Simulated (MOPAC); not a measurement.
**C2H10BGeP: polarizability calculation**

C2H10BGeP, SMILES CB(C)[PH][GeH3], computed with PM6, closed shell (MOPAC 23.2.5).

The atoms were displaced at random from an optimised geometry.

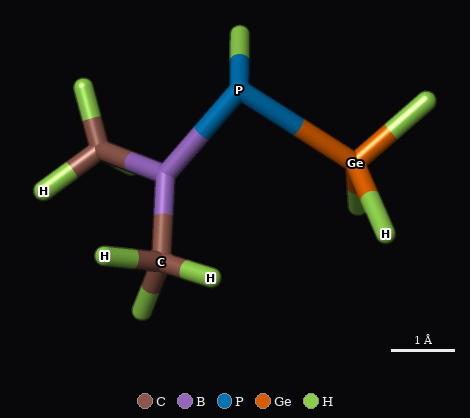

The input geometry (stick view, seen at a tilt). Sticks mark near contacts.

## The input (c2h10bgep.mop)
```
PM6 SINGLET POLAR(E=(0.0,1.17)) ITRY=100 1SCF SHIFT=1 THREADS=1 AUX(PRECISION=6)
C2H10BGeP

C     0.000000  0    0.000000  0    0.000000  0   0   0   0
B     1.567473  1    0.000000  0    0.000000  0   1   0   0
C     1.700682  1  122.327520  1    0.000000  0   2   1   0
P     1.897175  1  120.968730  1  175.508290  1   2   1   3
Ge    2.299741  1   91.986970  1   70.164790  1   4   2   1
H     1.086630  1  102.393830  1  -73.688360  1   1   2   3
H     1.124015  1  101.492590  1 -111.651980  1   1   6   2
H     1.038780  1  109.587160  1 -123.262740  1   1   6   7
H     1.048736  1  106.975650  1  -93.101770  1   3   2   1
H     1.123704  1  108.985870  1 -113.927910  1   3   9   2
H     1.016003  1  108.322710  1 -121.280960  1   3   9  10
H     1.430001  1  100.721520  1  163.886070  1   4   2   1
H     1.551728  1  121.674440  1  -55.206280  1   5   4  12
H     1.506555  1  104.182530  1 -119.325040  1   5  13   4
H     1.617251  1  104.025860  1  110.868370  1   5  14  13
```

Run as:
```bash
mopac c2h10bgep.mop
```

## Log
```
MOPAC v23.2.5
PM6 CALCULATION RESULTS

 *  PM6        - The PM6 Hamiltonian to be used
 *  SINGLET    - SPIN STATE DEFINED AS A SINGLET
 *  POLAR      - CALCULATE FIRST, SECOND AND THIRD-ORDER POLARIZABILITIES
PM6 SINGLET POLAR(E=(0.0,1.17)) ITRY=100 1SCF SHIFT=1 THREADS=1 AUX(PRECISION=6)
 C2H10BGeP

  ATOM    CHEMICAL      BOND LENGTH      BOND ANGLE     TWIST ANGLE
 NUMBER    SYMBOL       (ANGSTROMS)      (DEGREES)       (DEGREES)
   (I)                     NA:I           NB:NA:I       NC:NB:NA:I       NA    NB    NC
     1       C          0.00000000       0.0000000       0.0000000        0     0     0
     2       B          1.56747300  *    0.0000000       0.0000000        1     0     0
     3       C          1.70068200  *  122.3275200  *    0.0000000        2     1     0
     4       P          1.89717500  *  120.9687300  *  175.5082900  *     2     1     3
     5      Ge          2.29974100  *   91.9869700  *   70.1647900  *     4     2     1
     6       H          1.08663000  *  102.3938300  *  -73.6883600  *     1     2     3
     7       H          1.12401500  *  101.4925900  * -111.6519800  *     1     6     2
     8       H          1.03878000  *  109.5871600  * -123.2627400  *     1     6     7
     9       H          1.04873600  *  106.9756500  *  -93.1017700  *     3     2     1
    10       H          1.12370400  *  108.9858700  * -113.9279100  *     3     9     2
    11       H          1.01600300  *  108.3227100  * -121.2809600  *     3     9    10
    12       H          1.43000100  *  100.7215200  *  163.8860700  *     4     2     1
    13       H          1.55172800  *  121.6744400  *  -55.2062800  *     5     4    12
    14       H          1.50655500  *  104.1825300  * -119.3250400  *     5    13     4
    15       H          1.61725100  *  104.0258600  *  110.8683700  *     5    14    13

          CARTESIAN COORDINATES

    NO.       ATOM           X           Y           Z

     1         C          0.0000      0.0000      0.0000
     2         B          1.5675      0.0000      0.0000
     3         C          2.4769      1.4371      0.0000
     4         P          2.5437     -1.6217      0.1274
     5        Ge          1.9160     -2.2593     -1.9912
     6         H         -0.2332      0.2981      1.0186
     7         H         -0.3489      0.8966     -0.5812
     8         H         -0.4747     -0.8980     -0.2174
     9         H          2.6865      1.6668     -1.0016
    10         H          1.7990      2.2276      0.4222
    11         H          3.3555      1.3936      0.5083
    12         H          3.8380     -1.1872     -0.2979
    13         H          1.9714     -1.2739     -3.1886
    14         H          2.8532     -3.3713     -2.3846
    15         H          0.4516     -2.9436     -2.0442

           Empirical Formula: C2 H10 B P Ge  =    15 atoms

      MOLECULAR POINT GROUP   :   C1

 SINGLET STATE CALCULATION

      RHF CALCULATION, NO. OF DOUBLY OCCUPIED LEVELS = 15

 -------------------------------------------------------------------------------
 PM6 SINGLET POLAR(E=(0.0,1.17)) ITRY=100 1SCF SHIFT=1 THREADS=1 AUX(PRECISION=6)
 C2H10BGeP

     1SCF WAS SPECIFIED, SO BFGS WAS NOT USED
     SCF FIELD WAS ACHIEVED

                              PM6 CALCULATION

          FINAL HEAT OF FORMATION =         -3.21538 KCAL/MOL =     -13.45316 KJ/MOL

          COSMO AREA              =        159.18 SQUARE ANGSTROMS
          COSMO VOLUME            =        160.93 CUBIC ANGSTROMS

          IONIZATION POTENTIAL    =          9.223756 EV
          HOMO LUMO ENERGIES (EV) =         -9.224 -0.125
          NO. OF FILLED LEVELS    =         15
          MOLECULAR WEIGHT        =        148.4748         POINT GROUP:  C1

          MOLECULAR DIMENSIONS (Angstroms)

            Atom       Atom       Distance
            H    14    H    10     6.35118
            H     8    H    12     4.20437
            P     4    H    13     3.10953

          SCF CALCULATIONS        =          1

          WALL-CLOCK TIME         =      0.016 SECONDS
          COMPUTATION TIME        =      0.017 SECONDS

  ATOM    CHEMICAL      BOND LENGTH      BOND ANGLE     TWIST ANGLE
 NUMBER    SYMBOL       (ANGSTROMS)      (DEGREES)       (DEGREES)
   (I)                     NA:I           NB:NA:I       NC:NB:NA:I       NA    NB    NC
     1       C          0.00000000       0.0000000       0.0000000        0     0     0
     2       B          1.56747300  *    0.0000000       0.0000000        1     0     0
     3       C          1.70068200  *  122.3275200  *    0.0000000        2     1     0
     4       P          1.89717500  *  120.9687300  *  175.5082900  *     2     1     3
     5      Ge          2.29974100  *   91.9869700  *   70.1647900  *     4     2     1
     6       H          1.08663000  *  102.3938300  *  -73.6883600  *     1     2     3
     7       H          1.12401500  *  101.4925900  * -111.6519800  *     1     6     2
     8       H          1.03878000  *  109.5871600  * -123.2627400  *     1     6     7
     9       H          1.04873600  *  106.9756500  *  -93.1017700  *     3     2     1
    10       H          1.12370400  *  108.9858700  * -113.9279100  *     3     9     2
    11       H          1.01600300  *  108.3227100  * -121.2809600  *     3     9    10
    12       H          1.43000100  *  100.7215200  *  163.8860700  *     4     2     1
    13       H          1.55172800  *  121.6744400  *  -55.2062800  *     5     4    12
    14       H          1.50655500  *  104.1825300  * -119.3250400  *     5    13     4
    15       H          1.61725100  *  104.0258600  *  110.8683700  *     5    14    13

                             CARTESIAN COORDINATES

   1    C        0.000000000     0.000000000     0.000000000
   2    B        1.567473000     0.000000000     0.000000000
   3    C        2.476926780     1.437084927     0.000000000
   4    P        2.543702694    -1.621733193     0.127397075
   5   Ge        1.916034985    -2.259275812    -1.991182951
   6    H       -0.233223561     0.298080346     1.018587078
   7    H       -0.348872747     0.896620706    -0.581178834
   8    H       -0.474681143    -0.898045153    -0.217385843
   9    H        2.686528814     1.666797222    -1.001571988
  10    H        1.799018702     2.227575271     0.422227821
  11    H        3.355542498     1.393591076     0.508335324
  12    H        3.838008888    -1.187228653    -0.297902985
  13    H        1.971403304    -1.273882592    -3.188594466
  14    H        2.853175356    -3.371328010    -2.384649343
  15    H        0.451644411    -2.943561223    -2.044234995

           Empirical Formula: C2 H10 B P Ge  =    15 atoms

      MOLECULAR POINT GROUP   :   C1

                  EIGENVALUES
 -25.43774 -24.52557 -21.14106 -18.59804 -15.50907 -14.83087 -14.17024 -13.65319
 -13.23664 -12.89506 -12.13146 -11.77383 -11.19057 -10.64351  -9.22376  -0.12489
   1.27968   1.70151   2.01130   2.29717   3.21101   3.95006   4.06291   4.96021
   5.61753   5.98077   6.26887   6.42678   7.12613   7.46207 134.50365 134.81569
 134.88286 134.96032 135.17775

              NET ATOMIC CHARGES AND DIPOLE CONTRIBUTIONS

  ATOM NO.   TYPE          CHARGE      No. of ELECS.   s-Pop       p-Pop       d-Pop
    1          C          -0.568993        4.5690     1.08419     3.48480
    2          B           0.160711        2.8393     1.10496     1.73433
    3          C          -0.589989        4.5900     1.09296     3.49703
    4          P           0.087162        4.9128     1.63437     3.25986     0.01861
    5         Ge          -0.547252        4.5473     1.24287     3.30438
    6          H           0.174408        0.8256     0.82559
    7          H           0.169416        0.8306     0.83058
    8          H           0.163296        0.8367     0.83670
    9          H           0.156026        0.8440     0.84397
   10          H           0.158486        0.8415     0.84151
   11          H           0.149307        0.8507     0.85069
   12          H           0.037153        0.9628     0.96285
   13          H           0.144970        0.8550     0.85503
   14          H           0.140759        0.8592     0.85924
   15          H           0.164540        0.8355     0.83546
 DIPOLE           X         Y         Z       TOTAL
 POINT-CHG.    -0.499    -0.298    -0.069     0.586
 HYBRID         0.161     1.318    -1.345     1.890
 SUM           -0.338     1.020    -1.414     1.776

          ATOMIC ORBITAL ELECTRON POPULATIONS

     Atom    s        px        py        pz      x^2-y^2     xz        z^2       yz        xy
    1  C   1.08419   1.14863   1.16242   1.17376
    2  B   1.10496   0.77528   0.77122   0.18783
    3  C   1.09296   1.15521   1.17419   1.16762
    4  P   1.63437   0.99879   1.16863   1.09244   0.00466   0.00278   0.00477   0.00263   0.00377
    5 Ge   1.24287   1.13145   1.12057   1.05236
    6  H   0.82559
    7  H   0.83058
    8  H   0.83670
    9  H   0.84397
   10  H   0.84151
   11  H   0.85069
   12  H   0.96285
   13  H   0.85503
   14  H   0.85924
   15  H   0.83546

 ENERGY OF "REORIENTED" SYSTEM WITHOUT FIELD:       -3.2153815123

  NFREQ=  2  IWFLB=  0  IBET=  1  IGAM=  1
  ATOL= 0.10000D-02  BTOL= 0.10000D-02    MAXITU=  500    MAXITA=  150

 CALCULATION OF STATIC FIELD QUANTITIES

 +++++ ALPHA AT       0.00000 EV.

                           COMPONENTS OF ALPHA

                     *X           *Y           *Z
           *=X:      78.5149       2.3460       2.6733
           *=Y:      -1.1433      78.3477       8.8992
           *=Z:       2.9962       4.4874      76.6012

  ISOTROPIC AVERAGE ALPHA =      77.82124 A.U. =     11.53192 ANG.**3

 +++++ BETA (SECOND HARMONIC GENERATION) AT       0.00000 EV.

                              COMPONENTS OF BETA
            *XX         *XY         *YY         *XZ         *YZ         *ZZ
   *=X   -23.44598     3.38032    73.50742    11.68362    21.10100    12.75059
   *=Y    11.87292    82.67115   -93.43256    13.31737   -18.77197   -41.62849
   *=Z    19.47345     6.15357     6.07746    10.44557   -33.43199    37.59081

 AVERAGE BETAX(SHG) VALUE AT   0.00000 EV =         40.4307 a.u. =  0.349298E-30 ESU
 AVERAGE BETAY(SHG) VALUE AT   0.00000 EV =        -74.0313 a.u. = -0.639587E-30 ESU
 AVERAGE BETAZ(SHG) VALUE AT   0.00000 EV =         24.8293 a.u. =  0.214511E-30 ESU

 AVERAGE BETA (SHG) VALUE AT   0.00000 EV =         87.9305 a.u. =  0.759668E-30 ESU
   (1 a.u. = 8.639418X10-33 esu)

 +++++ ALPHA AT       0.00000 EV.

                           COMPONENTS OF ALPHA

                     *X           *Y           *Z
           *=X:      76.6207       1.7438       2.5124
           *=Y:      -1.3789      78.4917       9.0679
           *=Z:       1.4251       4.2001      76.5875

  ISOTROPIC AVERAGE ALPHA =      77.23330 A.U. =     11.44479 ANG.**3

 GAMMA (THIRD HARMONIC GENERATION) AT    0.00000 EV.

 GAMMA(X,X,X,X) =          3131.92263
 GAMMA(Y,Y,Y,Y) =          7557.37404
 GAMMA(Z,Z,Z,Z) =          3680.85356
 GAMMA(X,X,Y,Y) =          1542.64972
 GAMMA(X,X,Z,Z) =           417.21127
 GAMMA(Y,Y,X,X) =          1820.86665
 GAMMA(Y,Y,Z,Z) =          1700.71815
 GAMMA(Z,Z,X,X) =           617.06026
 GAMMA(Z,Z,Y,Y) =          1977.42284

 AVERAGE GAMMA VALUE AT    0.00000 =          4489.21583 a.u. =         2261.08449 ESU (X10-39)

 CALCULATION FOR A FREQUENCY OF    1.17000 EV  =       0.04300 A.U.
                  WAVELENGTH OF    1059.69 NM  =    9436.68297 CM(-1)

 +++++ ALPHA AT       1.17000 EV.

                           COMPONENTS OF ALPHA

                     *X           *Y           *Z
           *=X:      80.4843       3.1601       3.0359
           *=Y:      -1.1729      78.4287       9.2702
           *=Z:       3.7096       4.7257      77.2155

  ISOTROPIC AVERAGE ALPHA =      78.70953 A.U. =     11.66355 ANG.**3

 +++++ BETA (SECOND HARMONIC GENERATION) AT       1.17000 EV.

                              COMPONENTS OF BETA
            *XX         *XY         *YY         *XZ         *YZ         *ZZ
   *=X    -9.04695   -10.29675    64.20362    13.34763    21.29974    15.38033
   *=Y   -19.37466   109.75254   -83.12905    34.06300   -12.80252   -41.79537
   *=Z    32.01725    25.50244    16.29698    10.22174   -38.05864    43.35410

 AVERAGE BETAX(SHG) VALUE AT   1.17000 EV =         58.4783 a.u. =  0.505219E-30 ESU
 AVERAGE BETAY(SHG) VALUE AT   1.17000 EV =        -81.4536 a.u. = -0.703712E-30 ESU
 AVERAGE BETAZ(SHG) VALUE AT   1.17000 EV =         35.8934 a.u. =  0.310098E-30 ESU

 AVERAGE BETA (SHG) VALUE AT   1.17000 EV =        106.5023 a.u. =  0.920118E-30 ESU
   (1 a.u. = 8.639418X10-33 esu)

 +++++ ALPHA AT       3.51000 EV.

                           COMPONENTS OF ALPHA

                     *X           *Y           *Z
           *=X:      79.1256       2.4441       2.8851
           *=Y:      -1.2245      82.0498      13.9418
           *=Z:       1.9874       5.3594      80.6529

  ISOTROPIC AVERAGE ALPHA =      80.60942 A.U. =     11.94508 ANG.**3

 GAMMA (THIRD HARMONIC GENERATION) AT    1.17000 EV.

 GAMMA(X,X,X,X) =          3300.80640
 GAMMA(Y,Y,Y,Y) =          8775.33853
 GAMMA(Z,Z,Z,Z) =          5142.24886
 GAMMA(X,X,Y,Y) =          1470.57467
 GAMMA(X,X,Z,Z) =           210.53553
 GAMMA(Y,Y,X,X) =          3187.83787
 GAMMA(Y,Y,Z,Z) =          2133.51959
 GAMMA(Z,Z,X,X) =          1231.46204
 GAMMA(Z,Z,Y,Y) =          2795.78396

 AVERAGE GAMMA VALUE AT    1.17000 =          5649.62149 a.u. =         2845.54631 ESU (X10-39)

 *                    *
 * JOB ENDED NORMALLY *
 *                    *

 TOTAL JOB TIME:             0.09 SECONDS

 == MOPAC DONE ==
```

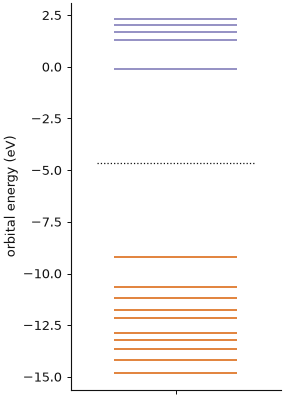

Orbital energies near the frontier; the dotted line parts filled from empty levels, and levels within 0.02 eV of each other stand side by side. Highest filled −9.22 eV, lowest empty −0.12 eV, 9.10 eV apart.

## Summary

```csv
quantity,value
outcome,converged
heat of formation,−3.22 kcal/mol
basis functions,35
HOMO,−9.22 eV
LUMO,−0.12 eV
dipole moment,1.78 D
hardware,"1 thread of Arm Neoverse N1, 98 GiB of memory available, shared host"
peak memory,0.12 GiB
```

## Notes

MOPAC's energies along a path are heats of formation.
